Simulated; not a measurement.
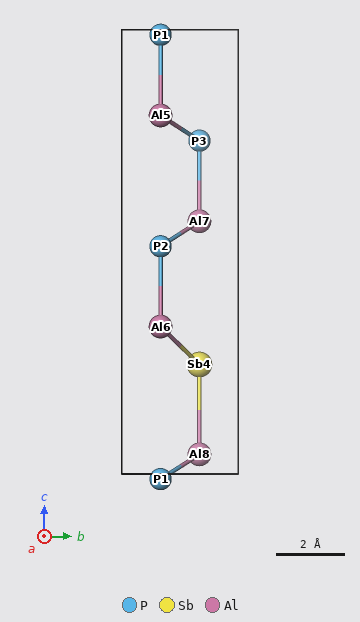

Fig. 1: The input geometry (ball-and-stick view of the cell of the calculation, along the a axis; atoms are numbered from 1 in the order of the input). An atom can appear more than once, as a periodic image.

**Geometry relaxation, with input and output: Al4SbP3 (part 1 of 2)**

The run: geometry relaxation of Al4SbP3 (P3m1, 8 atoms in the cell). Method and program: DFT, r2SCAN, plane waves, PAW, no spin polarisation.

The structure was built on a prototype by a generator; it need not be a known phase. The geometry comes from this level: PBE. Figures and captions count atoms from 1; the log counts them from 0 in places.

### The input
```yaml
crystal:
  lattice:
    - [4.0042006046, 0.0, 0.0]
    - [-2.0021003023, 3.4677394454, 0.0]
    - [0.0, 0.0, 13.2169851949]
  atoms:
    - { symbol: P, position: [0.6666666667, 0.3333333333, -0.0114519177] }
    - { symbol: P, position: [0.6666666667, 0.3333333333, 0.512608736] }
    - { symbol: P, position: [0.3333333333, 0.6666666667, 0.7503023652] }
    - { symbol: Sb, position: [0.3333333333, 0.6666666667, 0.2464975677] }
    - { symbol: Al, position: [0.6666666667, 0.3333333333, 0.8070190544] }
    - { symbol: Al, position: [0.6666666667, 0.3333333333, 0.3319723059] }
    - { symbol: Al, position: [0.3333333333, 0.6666666667, 0.5688190889] }
    - { symbol: Al, position: [0.3333333333, 0.6666666667, 0.0442327996] }
kpoints:
  mp_grid: { grid: [6, 6, 2] }
hamiltonian:
  xc: r2scan
scf:
  occupations: { method: fermi_dirac, width: 0.02 }
relax:
  f_tol: 0.005
  cell: {}
```

Run on 4 threads of Intel Xeon @ 2.50GHz (Skylake/Cascade Lake), 189 GiB of memory available, shared host.

Run as:
```bash
dft run input.yaml --threads 4 --pin off --max-ram 6451MiB --backend cpu --events-out ev --progress --plain --runs-dir out
```

### Log
```
Engine: dft, x86_64-unknown-linux-gnu
Pseudopotentials: kind: paw
Pseudopotential: P, paw, valence charge 5, recommended cutoff 500 eV (meta_gga), P.paw
Pseudopotential: Sb, paw, valence charge 15, recommended cutoff 500 eV (meta_gga), Sb.paw
Pseudopotential: Al, paw, valence charge 3, recommended cutoff 500 eV (meta_gga), Al.paw
Functional definition: r2SCAN
  parameter k0 = 0.174
  parameter k1 = 0.065
  parameter a1 = 4.9479
  exchange = r2scan_x(k0 = k0, k1 = k1, a1 = a1)
  correlation = r2scan_c
Crystal: 8 atoms, lattice volume = 183.525 Å³
Basis set: ecut = 500 eV, 4675 PW (Γ), exchange–correlation on 120×120×400 points (64 copies of the dense FFT grid, shifted against one another)
Bands: 29, of which v1, the nominal top of the filled ones, is band 21 counted from 1 (20 counted from 0)
Symmetry: 6 space group operations
Space group: P3m1 (ITA 156), of the structure as read, at distance tolerance 5.7e-5 Å
k-points: 14 of 72 (time reversal used)
Non-local potential: P, projectors of the file, l = 0: 2, l = 1: 2, l = 2: 2
Non-local potential: Sb, projectors of the file, l = 0: 2, l = 1: 2, l = 2: 2, l = 3: 2
Non-local potential: Al, projectors of the file, l = 0: 2, l = 1: 2, l = 2: 1
PAW form: soft (Blöchl's): semilocal exchange-correlation on the pseudo side does not see the compensation charge
PAW frozen core: P, regenerated for the run's functional (the file was generated under x = pbe(κ = 0.804, μ = 0.2195149727645171), c = pbe(β = 0.06672455060314922))
PAW frozen core: Sb, regenerated for the run's functional (the file was generated under x = pbe(κ = 0.804, μ = 0.2195149727645171), c = pbe(β = 0.06672455060314922))
PAW frozen core: Al, regenerated for the run's functional (the file was generated under x = pbe(κ = 0.804, μ = 0.2195149727645171), c = pbe(β = 0.06672455060314922))
PAW one-centre angular grid: P, 302 points (default); XC on 160 Gauss nodes
PAW one-centre angular grid: Sb, 590 points (default); XC on 160 Gauss nodes
PAW one-centre angular grid: Al, 302 points (default); XC on 160 Gauss nodes
Initial density: superposition of atomic densities (neutral atoms: chi_scale 0, normalization atom), corrected by the library's trained network
Initial wavefunctions: pseudopotential atomic-orbital guess
Functional: x = r2scan, c = r2scan; τ floored in thin density (d = 2e-4 eV/Å³)
SCF iter   1: F=—  HF=-10942.572123 eV  |F-HF|=—  |Δ(HF+E_count)|=         —  Δρ=3.82e-3  dr2=1.08e-1  dr2_τ=3.96e-2  ethr=1.77e-3  ⟨swp⟩=9.6  Hψ=2488  notcnv=0
preconditioner: auto → Resta (q_TF=auto, 2.134 Å⁻¹)  ε∞=4.3  [insulator: Δε(μ)=0.963 eV  Ē_g=8.593 eV  σ=0.020 eV  W_gap=1.00  n_scr=38 (ndim 8)  ℏωp=15.5 eV  f_vac=0.000  D(μ)=0.00/eV (n_scr^D=0)  ε∞_Penn≈4.3]
SCF iter   2: F=—  HF=-10942.657651 eV  |F-HF|=—  |Δ(HF+E_count)|=   8.55e-2  Δρ=2.43e-3  dr2=2.34e-2  dr2_τ=1.46e-4  ethr=2.57e-4  ⟨swp⟩=3.6  Hψ=928  notcnv=0  defer=31
SCF iter   3: F=—  HF=-10942.653222 eV  |F-HF|=—  |Δ(HF+E_count)|=   4.43e-3  Δρ=8.02e-4  dr2=1.56e-3  dr2_τ=5.06e-5  ethr=5.57e-5  ⟨swp⟩=3.4  Hψ=682  notcnv=0  defer=17
automatic band count: iteration 3 solves 28 bands in place of 29: the levels show a gap, and the empty bands left out lie too high to hold charge; the band table lists the bands solved (type scf.n_extra_bands for more)
SCF iter   4: F=—  HF=-10942.653172 eV  |F-HF|=—  |Δ(HF+E_count)|=   4.99e-5  Δρ=2.32e-4  dr2=9.49e-5  dr2_τ=2.68e-6  ethr=3.72e-6  ⟨swp⟩=2.4  Hψ=690  notcnv=0  defer=17
SCF iter   5: F=—  HF=-10942.653230 eV  |F-HF|=—  |Δ(HF+E_count)|=   5.74e-5  Δρ=4.49e-5  dr2=1.10e-5  dr2_τ=1.02e-7  ethr=2.26e-7  ⟨swp⟩=2.1  Hψ=594  notcnv=0  defer=17
SCF iter   6: F=—  HF=-10942.653231 eV  |F-HF|=—  |Δ(HF+E_count)|=   1.07e-6  Δρ=1.67e-5  dr2=1.42e-6  dr2_τ=1.43e-8  ethr=2.61e-8  ⟨swp⟩=2.5  Hψ=620  notcnv=0  defer=17
SCF iter   7: F=—  HF=-10942.653231 eV  |F-HF|=—  |Δ(HF+E_count)|=   1.76e-7  Δρ=5.29e-6  dr2=1.14e-7  dr2_τ=2.02e-9  ethr=3.37e-9  ⟨swp⟩=3.1  Hψ=682  notcnv=0  defer=17
SCF iter   8: F=-10942.653231 eV  HF=-10942.653231 eV  |F-HF|=6.98e-10  |Δ(HF+E_count)|=   1.45e-8  Δρ=1.39e-6  dr2=4.14e-9  dr2_τ=8.97e-11  ethr=2.38e-10  ⟨swp⟩=5.0  Hψ=1353  notcnv=0
SCF 1 converged in 8 iterations: F = -10942.653231 eV  dr2 = 4.14e-9
  greatest PAW one-centre occupation: 0.993 electrons in one spin orbital (limit 2), on the Sb atom at site 3 (counted from 0), in its partial waves of l = 2
relax step   1: F+E_penalty+E_count = -10942.65323103 eV  Δ(F+E_penalty+E_count) = +0.000e0 eV  max|allowed force component| = 9.494e-2 eV/Å  Δτ_max = 0.0000 Å  P = -1.289 GPa  Ω = 183.525 Å³  (8 SCF iters, dr2 threshold 1.00e-7 eV, accepted)
Crystal: 8 atoms, lattice volume = 180.122 Å³
Basis set: ecut = 500 eV, 4601 PW (Γ), exchange–correlation on 120×120×400 points (64 copies of the dense FFT grid, shifted against one another)
Initial density: handed on by an earlier stage of this run
Initial wavefunctions: those handed on with the density
iter 1 solved again at ethr=1.11e-5 eV; its pass at ethr=3.10e-3 eV (dr2=4.65e-3 eV) is discarded
SCF iter   1: F=—  HF=-10942.655567 eV  |F-HF|=—  |Δ(HF+E_count)|=         —  Δρ=1.32e-3  dr2=4.66e-3  dr2_τ=2.55e-3  ethr=1.11e-5  ⟨swp⟩=2.2  Hψ=2594  notcnv=0
automatic band count: iteration 1 solves 26 bands in place of 29: the levels show a gap, and the empty bands left out lie too high to hold charge; the band table lists the bands solved (type scf.n_extra_bands for more)
preconditioner: auto → Resta (q_TF=auto, 2.140 Å⁻¹)  ε∞=4.7  [insulator: Δε(μ)=0.704 eV  Ē_g=8.110 eV  σ=0.020 eV  W_gap=1.00  n_scr=38 (ndim 8)  ℏωp=15.7 eV  f_vac=0.000  D(μ)=0.00/eV (n_scr^D=0)  ε∞_Penn≈4.7]
SCF iter   2: F=—  HF=-10942.661657 eV  |F-HF|=—  |Δ(HF+E_count)|=   6.09e-3  Δρ=8.58e-4  dr2=1.72e-3  dr2_τ=1.09e-5  ethr=1.11e-5  ⟨swp⟩=2.3  Hψ=622  notcnv=0
SCF iter   3: F=—  HF=-10942.661750 eV  |F-HF|=—  |Δ(HF+E_count)|=   9.28e-5  Δρ=1.79e-4  dr2=1.32e-4  dr2_τ=1.99e-6  ethr=4.09e-6  ⟨swp⟩=2.1  Hψ=553  notcnv=0
SCF iter   4: F=—  HF=-10942.661766 eV  |F-HF|=—  |Δ(HF+E_count)|=   1.64e-5  Δρ=6.53e-5  dr2=9.45e-6  dr2_τ=1.24e-7  ethr=3.13e-7  ⟨swp⟩=2.9  Hψ=737  notcnv=0
SCF iter   5: F=-10942.661770 eV  HF=-10942.661770 eV  |F-HF|=1.44e-7  |Δ(HF+E_count)|=   3.78e-6  Δρ=1.49e-5  dr2=6.93e-7  dr2_τ=1.90e-8  ethr=1.90e-9  ⟨swp⟩=4.3  Hψ=1751  notcnv=0
SCF 2 converged in 5 iterations: F = -10942.661770 eV  dr2 = 6.93e-7
relax step   2: F+E_penalty+E_count = -10942.66176983 eV  Δ(F+E_penalty+E_count) = -8.539e-3 eV  max|allowed force component| = 2.079e-1 eV/Å  Δτ_max = 0.0266 Å  P = +0.230 GPa  Ω = 180.122 Å³  energy of the carried Pulay correction = +2.127e-4 eV  (5 SCF iters, dr2 threshold 8.00e-7 eV, accepted)
Crystal: 8 atoms, lattice volume = 180.358 Å³
Basis set: ecut = 500 eV, 4613 PW (Γ), exchange–correlation on 120×120×400 points (64 copies of the dense FFT grid, shifted against one another)
iter 1 solved again at ethr=6.47e-6 eV; its pass at ethr=3.10e-3 eV (dr2=2.72e-3 eV) is discarded
SCF iter   1: F=—  HF=-10942.665272 eV  |F-HF|=—  |Δ(HF+E_count)|=         —  Δρ=1.00e-3  dr2=2.91e-3  dr2_τ=7.52e-4  ethr=6.47e-6  ⟨swp⟩=2.6  Hψ=2368  notcnv=0
automatic band count: iteration 1 solves 26 bands in place of 29: the levels show a gap, and the empty bands left out lie too high to hold charge; the band table lists the bands solved (type scf.n_extra_bands for more)
preconditioner: auto → Resta (q_TF=auto, 2.140 Å⁻¹)  ε∞=4.7  [insulator: Δε(μ)=0.645 eV  Ē_g=8.090 eV  σ=0.020 eV  W_gap=1.00  n_scr=38 (ndim 8)  ℏωp=15.6 eV  f_vac=0.000  D(μ)=0.00/eV (n_scr^D=0)  ε∞_Penn≈4.7]
SCF iter   2: F=—  HF=-10942.666034 eV  |F-HF|=—  |Δ(HF+E_count)|=   7.62e-4  Δρ=6.23e-4  dr2=8.42e-4  dr2_τ=6.31e-6  ethr=6.47e-6  ⟨swp⟩=2.5  Hψ=589  notcnv=0
SCF iter   3: F=—  HF=-10942.666071 eV  |F-HF|=—  |Δ(HF+E_count)|=   3.65e-5  Δρ=1.58e-4  dr2=8.37e-5  dr2_τ=1.00e-6  ethr=2.00e-6  ⟨swp⟩=2.1  Hψ=488  notcnv=0
SCF iter   4: F=—  HF=-10942.666097 eV  |F-HF|=—  |Δ(HF+E_count)|=   2.61e-5  Δρ=3.26e-5  dr2=2.58e-6  dr2_τ=5.66e-8  ethr=1.99e-7  ⟨swp⟩=2.3  Hψ=590  notcnv=0
SCF iter   5: F=-10942.666098 eV  HF=-10942.666098 eV  |F-HF|=4.66e-8  |Δ(HF+E_count)|=   1.50e-6  Δρ=9.73e-6  dr2=3.24e-7  dr2_τ=7.47e-9  ethr=1.90e-9  ⟨swp⟩=5.4  Hψ=1479  notcnv=0
SCF 3 converged in 5 iterations: F = -10942.666098 eV  dr2 = 3.24e-7
relax step   3: F+E_penalty+E_count = -10942.66609819 eV  Δ(F+E_penalty+E_count) = -4.328e-3 eV  max|allowed force component| = 2.130e-2 eV/Å  Δτ_max = 0.0238 Å  P = +0.060 GPa  Ω = 180.358 Å³  energy of the carried Pulay correction = +1.978e-4 eV  (5 SCF iters, dr2 threshold 8.00e-7 eV, accepted)
Crystal: 8 atoms, lattice volume = 180.537 Å³
iter 1 solved again at ethr=1.55e-7 eV; its pass at ethr=3.10e-3 eV (dr2=6.51e-5 eV) is discarded
SCF iter   1: F=—  HF=-10942.666166 eV  |F-HF|=—  |Δ(HF+E_count)|=         —  Δρ=1.85e-4  dr2=6.97e-5  dr2_τ=4.74e-5  ethr=1.55e-7  ⟨swp⟩=3.6  Hψ=2525  notcnv=0
automatic band count: iteration 1 solves 26 bands in place of 29: the levels show a gap, and the empty bands left out lie too high to hold charge; the band table lists the bands solved (type scf.n_extra_bands for more)
preconditioner: auto → Resta (q_TF=auto, 2.140 Å⁻¹)  ε∞=4.7  [insulator: Δε(μ)=0.617 eV  Ē_g=8.084 eV  σ=0.020 eV  W_gap=1.00  n_scr=38 (ndim 8)  ℏωp=15.6 eV  f_vac=0.000  D(μ)=0.00/eV (n_scr^D=0)  ε∞_Penn≈4.7]
SCF iter   2: F=—  HF=-10942.666214 eV  |F-HF|=—  |Δ(HF+E_count)|=   4.78e-5  Δρ=1.15e-4  dr2=2.58e-5  dr2_τ=1.91e-7  ethr=1.55e-7  ⟨swp⟩=2.6  Hψ=611  notcnv=0
SCF iter   3: F=—  HF=-10942.666233 eV  |F-HF|=—  |Δ(HF+E_count)|=   1.87e-5  Δρ=1.71e-5  dr2=8.50e-7  dr2_τ=1.59e-8  ethr=6.14e-8  ⟨swp⟩=2.6  Hψ=550  notcnv=0
SCF iter   4: F=—  HF=-10942.666233 eV  |F-HF|=—  |Δ(HF+E_count)|=   2.16e-7  Δρ=5.85e-6  dr2=7.22e-8  dr2_τ=1.21e-9  ethr=2.02e-9  ⟨swp⟩=2.4  Hψ=595  notcnv=0
SCF iter   5: F=-10942.666233 eV  HF=-10942.666233 eV  |F-HF|=4.23e-9  |Δ(HF+E_count)|=   4.96e-8  Δρ=1.60e-6  dr2=1.23e-8  dr2_τ=1.63e-10  ethr=6.75e-11  ⟨swp⟩=5.1  Hψ=1382  notcnv=0
SCF 4 converged in 5 iterations: F = -10942.666233 eV  dr2 = 1.23e-8
relax step   4: F+E_penalty+E_count = -10942.66623281 eV  Δ(F+E_penalty+E_count) = -1.346e-4 eV  max|allowed force component| = 2.774e-3 eV/Å  Δτ_max = 0.0038 Å  P = -0.009 GPa  Ω = 180.537 Å³  energy of the carried Pulay correction = +1.866e-4 eV  (5 SCF iters, dr2 threshold 2.84e-8 eV, accepted)
Basis set: ecut = 500 eV, 4613 PW (Γ), exchange–correlation on 120×120×384 points (64 copies of the dense FFT grid, shifted against one another)
Initial wavefunctions: pseudopotential atomic-orbital guess (no wavefunctions were taken with the density)
iter 1 solved again at ethr=9.79e-7 eV; its pass at ethr=3.10e-3 eV (dr2=4.11e-4 eV) is discarded
SCF iter   1: F=—  HF=-10942.665989 eV  |F-HF|=—  |Δ(HF+E_count)|=         —  Δρ=6.80e-6  dr2=5.03e-8  dr2_τ=5.80e-8  ethr=9.79e-7  ⟨swp⟩=3.7  Hψ=3584  notcnv=0
eigensolver tolerance schedule: the retry pair's looser diagonalisation over-reported the residual by 8171.24 of it (diagonalisation noise at an unbounded share of the residual, at the tolerance the schedule requests for it); recorded, not acted on — ethr = c·dr2/N_el stays at c = 1.0e-1
preconditioner: auto → Resta (q_TF=auto, 2.140 Å⁻¹)  ε∞=4.3  [insulator: Δε(μ)=0.622 eV  Ē_g=8.643 eV  σ=0.020 eV  W_gap=1.00  n_scr=38 (ndim 8)  ℏωp=15.6 eV  f_vac=0.000  D(μ)=0.00/eV (n_scr^D=0)  ε∞_Penn≈4.3]
SCF iter   2: F=—  HF=-10942.666053 eV  |F-HF|=—  |Δ(HF+E_count)|=   6.47e-5  Δρ=3.71e-6  dr2=1.18e-8  dr2_τ=4.03e-9  ethr=1.20e-10  ⟨swp⟩=4.3  Hψ=1127  notcnv=0
SCF iter   3: F=—  HF=-10942.666054 eV  |F-HF|=—  |Δ(HF+E_count)|=   1.71e-8  Δρ=2.40e-6  dr2=4.34e-9  dr2_τ=1.11e-9  ethr=2.81e-11  ⟨swp⟩=2.2  Hψ=568  notcnv=0
SCF iter   4: F=—  HF=-10942.666054 eV  |F-HF|=—  |Δ(HF+E_count)|=   1.38e-8  Δρ=2.51e-7  dr2=1.65e-10  dr2_τ=1.18e-11  ethr=1.03e-11  ⟨swp⟩=2.0  Hψ=630  notcnv=0
SCF iter   5: F=-10942.666054 eV  HF=-10942.666054 eV  |F-HF|=1.46e-11  |Δ(HF+E_count)|=  3.09e-11  Δρ=1.68e-7  dr2=6.84e-11  dr2_τ=2.85e-12  ethr=1.00e-12  ⟨swp⟩=5.1  Hψ=1409  notcnv=0
SCF 5 converged in 5 iterations: F = -10942.666054 eV  dr2 = 6.84e-11
relax step   5: F+E_penalty+E_count = -10942.66605352 eV  Δ(F+E_penalty+E_count) = +1.793e-4 eV  max|allowed force component| = 2.746e-3 eV/Å  Δτ_max = 0.0000 Å  P = -0.009 GPa  Ω = 180.537 Å³  stress off target by 1.10e-2 GPa  SCF on the basis re-selected at this cell (its energy is not comparable with the rows above)  (5 SCF iters)
```

Cost: the r2SCAN relaxation behind this (8 atoms in its input) needed 36 s on 4 threads of Intel Xeon at 2.5 GHz (Skylake/Cascade Lake). The machine was shared with other jobs. The program was a development build.
